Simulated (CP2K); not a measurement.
# BHO2 (oxoborinic acid): SVWN5/def2-TZVPP

What is the vertical ionisation energy of BHO2 (oxoborinic acid) at SVWN5/def2-TZVPP? 

The results are computed with CP2K 2026.2.

4 further runs of the same task are left out: 2 that didn't finish, 2 set aside as unsound or not needed.

## 1. The molecule

BHO2: 4 atoms, total charge 0, spin state singlet. As SMILES, `O=BO`. The coordinates come from a PBE0-D4/def2-TZVP relaxation.

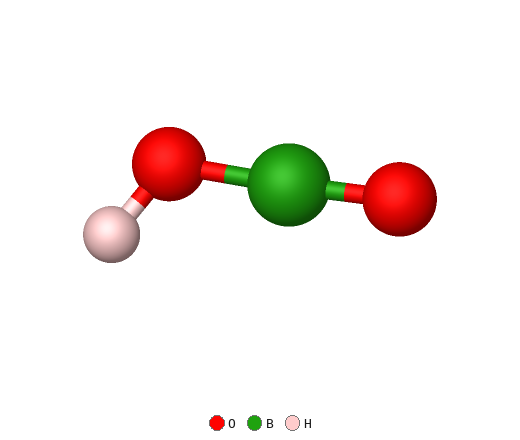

The structure, seen from a chosen angle (oxygen red, boron green, hydrogen pink).

## 2. The energy at SVWN5/def2-TZVPP

File qs.inp:

```
&GLOBAL
   PROJECT qs
   RUN_TYPE ENERGY
   PRINT_LEVEL MEDIUM
&END GLOBAL

&FORCE_EVAL
   METHOD QUICKSTEP
   &DFT
      BASIS_SET_FILE_NAME ./def2_tzvpp.basis
      POTENTIAL_FILE_NAME POTENTIAL
      ! Quickstep
      &QS
         METHOD GAPW
         EPS_DEFAULT 1.0E-10
      &END QS
      ! plane-wave cutoff in Ry
      &MGRID
         CUTOFF 280
         REL_CUTOFF 50
         NGRIDS 4
      &END MGRID
      &POISSON
         PERIODIC NONE
         POISSON_SOLVER MULTIPOLE
      &END POISSON
      ! self-consistent field
      &SCF
         SCF_GUESS ATOMIC
         EPS_SCF 1.0E-06
         MAX_SCF 30
         &OT
            MINIMIZER DIIS
            PRECONDITIONER FULL_ALL
         &END OT
         &OUTER_SCF
            EPS_SCF 1.0E-06
            MAX_SCF 10
         &END OUTER_SCF
      &END SCF
      ! functional
      &XC
         &XC_FUNCTIONAL
            &LDA_X
            &END LDA_X
            &LDA_C_VWN
            &END LDA_C_VWN
         &END XC_FUNCTIONAL
      &END XC
      &PRINT
         &MOMENTS
            PERIODIC F
            REFERENCE COM
            MAX_MOMENT 1
         &END MOMENTS
         &MO_CUBES
            NLUMO 3
            NHOMO -1
            WRITE_CUBE F
         &END MO_CUBES
         &LOWDIN ON
         &END LOWDIN
         &HIRSHFELD OFF
         &END HIRSHFELD
      &END PRINT
   &END DFT
   &SUBSYS
      ! box in angstrom
      &CELL
         ABC 9.7 7.9 8.2
         PERIODIC NONE
      &END CELL
      &COORD
         O     -1.555100     0.523500     0.428500
         B     -0.423900     0.132000     0.248600
         O      0.816700    -0.302000     0.108600
         H      1.162300    -0.353500    -0.785700
      &END COORD
      &TOPOLOGY
         &CENTER_COORDINATES
         &END CENTER_COORDINATES
      &END TOPOLOGY
      &KIND O
         BASIS_SET def2-TZVPP
         POTENTIAL ALL
         LEBEDEV_GRID 194
         RADIAL_GRID 100
      &END KIND
      &KIND B
         BASIS_SET def2-TZVPP
         POTENTIAL ALL
         LEBEDEV_GRID 194
         RADIAL_GRID 100
      &END KIND
      &KIND H
         BASIS_SET def2-TZVPP
         POTENTIAL ALL
         LEBEDEV_GRID 194
         RADIAL_GRID 100
      &END KIND
   &END SUBSYS
&END FORCE_EVAL
```

On the command line:

```
$ OMP_NUM_THREADS=1 cp2k.psmp -i qs.inp > qs.out 2>&1
```

Log, shortened:

```text
CP2K| version string:                                       CP2K version 2026.2
[...]
 GLOBAL| Method name                                                        CP2K
[...]
 GLOBAL| Run type                                                         ENERGY
[...]
 DFT| Spin restricted Kohn-Sham (RKS) calculation                            RKS
 DFT| Multiplicity                                                             1
[...]
 DFT| Charge                                                                   0
[...]
 FUNCTIONAL| LDA_X:
[...]
 FUNCTIONAL| LDA_C_VWN:
[...]
 QS| Method:                                                                GAPW
[...]
 QS| Density cutoff [a.u.]:                                                140.0
[...]
 QS| Relative density cutoff [a.u.]:                                        25.0
[...]
                             - Atoms:                                          4
[...]
                             - Spherical basis functions:                    107
[...]
 Number of electrons:                                                         22
[...]
     1 OT DIIS     0.15E+00    0.4     0.20299186      -168.9276024980 -1.69E+02
[...]
    22 OT DIIS     0.15E+00    0.4     0.00000082      -174.7207313528 -5.31E-10
  *** SCF run converged in    22 steps ***
[...]
  Overlap energy of the core charge distribution:               0.00009115686520
  Self energy of the core charge distribution:               -163.48305222341338
  Core Hamiltonian energy:                                    -18.69584611295800
  Hartree energy:                                              44.15236872026718
  Exchange-correlation energy:                                 -7.64963606163100
[...]
                     Mulliken Population Analysis
 #  Atom  Element  Kind  Atomic population                           Net charge
       1     O        1          8.141171                             -0.141171
       2     B        2          4.913428                              0.086572
       3     O        1          8.174811                             -0.174811
       4     H        3          0.770591                              0.229409
 # Total charge                             22.000000                 -0.000000
[...]
  Dipole moment [Debye]
    X=  0.3081270E+01 Y= -0.9529463E+00 Z= -0.1995382E+01  Total=      3.7926082
[...]
 WARNING : did not converge in ot_eigensolver
 number of iterations          299  exceeded maximum
 current gradient / target gradient   1.5947749092687006E-004  /    1.0000000000000001E-005
[...]
 HOMO - LUMO gap [eV] :    6.581544
 ENERGY| Total FORCE_EVAL ( QS ) energy [hartree]           -174.720731352804108
[...]
```

Wall time 11 s (1 thread of Arm Neoverse V1, shared host); peak memory 0.4 GiB.

## 3. The doublet cation, same level

File job.inp:

```
&GLOBAL
  PROJECT_NAME job
  RUN_TYPE ENERGY
  PRINT_LEVEL MEDIUM
&END GLOBAL

&FORCE_EVAL
  METHOD QS
  &DFT
    BASIS_SET_FILE_NAME ./def2_tzvpp.basis
    POTENTIAL_FILE_NAME POTENTIAL
    CHARGE 1
    MULTIPLICITY 2
    UKS T
    &QS
      METHOD GAPW
      EPS_DEFAULT 1.0E-10
    &END QS
    &MGRID
      CUTOFF 280
      REL_CUTOFF 50
      NGRIDS 4
    &END MGRID
    &POISSON
      PERIODIC NONE
      POISSON_SOLVER MULTIPOLE
    &END POISSON
    &SCF
      SCF_GUESS ATOMIC
      EPS_SCF 1.0E-06
      MAX_SCF 30
      &OT ON
        MINIMIZER DIIS
        PRECONDITIONER FULL_ALL
      &END OT
      &OUTER_SCF
        EPS_SCF 1.0E-06
        MAX_SCF 5
      &END OUTER_SCF
    &END SCF
    &XC
      &XC_FUNCTIONAL
        &LDA_X
        &END LDA_X
        &LDA_C_VWN
        &END LDA_C_VWN
      &END XC_FUNCTIONAL
    &END XC
    &PRINT
      &MOMENTS
        PERIODIC F
        REFERENCE COM
        MAX_MOMENT 1
      &END MOMENTS
      &MO_CUBES
        NLUMO 5
        NHOMO -1
        WRITE_CUBE F
      &END MO_CUBES
      &LOWDIN ON
      &END LOWDIN
      &HIRSHFELD OFF
      &END HIRSHFELD
      &MO_MOLDEN ON
        NDIGITS 8
        NLUMO 5
      &END MO_MOLDEN
    &END PRINT
  &END DFT
  &SUBSYS
    &CELL
      ABC [angstrom] 9.7 7.9 8.2
      PERIODIC NONE
    &END CELL
    &COORD
      O      3.491300     4.388500     4.707100
      B      4.622500     3.997000     4.527200
      O      5.863100     3.563000     4.387200
      H      6.208700     3.511500     3.492900
    &END COORD
    &KIND O
      BASIS_SET def2-TZVPP
      POTENTIAL ALL
      LEBEDEV_GRID 194
      RADIAL_GRID 100
    &END KIND
    &KIND B
      BASIS_SET def2-TZVPP
      POTENTIAL ALL
      LEBEDEV_GRID 194
      RADIAL_GRID 100
    &END KIND
    &KIND H
      BASIS_SET def2-TZVPP
      POTENTIAL ALL
      LEBEDEV_GRID 194
      RADIAL_GRID 100
    &END KIND
  &END SUBSYS
&END FORCE_EVAL
```

On the command line:

```
$ OMP_NUM_THREADS=1 cp2k.psmp -i job.inp -o job.out
```

Log, shortened:

```text
CP2K| version string:                                       CP2K version 2026.2
[...]
 GLOBAL| Method name                                                        CP2K
[...]
 GLOBAL| Run type                                                         ENERGY
[...]
 DFT| Spin unrestricted (spin-polarized) Kohn-Sham calculation               UKS
 DFT| Multiplicity                                                             2
[...]
 DFT| Charge                                                                   1
[...]
 FUNCTIONAL| LDA_X:
[...]
 FUNCTIONAL| LDA_C_VWN:
[...]
 QS| Method:                                                                GAPW
[...]
 QS| Density cutoff [a.u.]:                                                140.0
[...]
 QS| Relative density cutoff [a.u.]:                                        25.0
[...]
                             - Atoms:                                          4
[...]
                             - Spherical basis functions:                    107
[...]
 Number of electrons:                                                         11
[...]
     1 OT DIIS     0.15E+00    0.7     0.11258305      -167.4659563911 -1.67E+02
[...]
    11 OT DIIS     0.15E+00    0.8     0.00000057      -174.2624207769 -1.43E-09
  *** SCF run converged in    11 steps ***
[...]
  Overlap energy of the core charge distribution:               0.00009115686520
  Self energy of the core charge distribution:               -163.48305222341338
  Core Hamiltonian energy:                                    -19.11285874974826
  Hartree energy:                                              44.82879547593448
  Exchange-correlation energy:                                 -7.32035182033195
[...]
                     Mulliken Population Analysis
 #  Atom  Element  Kind  Atomic population (alpha,beta) Net charge  Spin moment
       1     O        1         4.199197     3.518994     0.281809     0.680203
       2     B        2         2.349284     2.367289     0.283427    -0.018004
       3     O        1         4.104047     3.762963     0.132990     0.341085
       4     H        3         0.347471     0.350755     0.301773    -0.003284
 # Total charge and spin       11.000000    10.000000     1.000000     1.000000
[...]
  Dipole moment [Debye]
    X=  0.2299590E+01 Y= -0.6626446E+00 Z= -0.2042013E+01  Total=      3.1459544
[...]
 HOMO - LUMO gap [eV] :    0.458311
 ENERGY| Total FORCE_EVAL ( QS ) energy [hartree]           -174.262420776890337
[...]
```

Wall time 37 s (1 thread of Arm Neoverse V1, shared host); peak memory 0.42 GiB.

## 4. What came out

At SVWN5/def2-TZVPP:

```
                                          quantity          value
                        singlet BHO2: total energy  -174.72073 Eh
                       singlet BHO2: dipole moment         3.79 D
                         singlet BHO2: HOMO energy       -7.99 eV
                         singlet BHO2: LUMO energy       -1.41 eV
                       singlet BHO2: HOMO–LUMO gap        6.58 eV
                      doublet cation: total energy  -174.26242 Eh
doublet cation: HOMO energy (highest over α and β)      -17.42 eV
 doublet cation: LUMO energy (lowest over α and β)      -16.97 eV
                              doublet cation: ⟨S²⟩          0.754
vertical ionisation energy (to the doublet cation)      12.471 eV
```

In words: The vertical ionisation energy comes to 12.47 eV (288 kcal/mol). The negative HOMO energy of the first species, 7.99 eV, lies 4.48 eV below that difference.
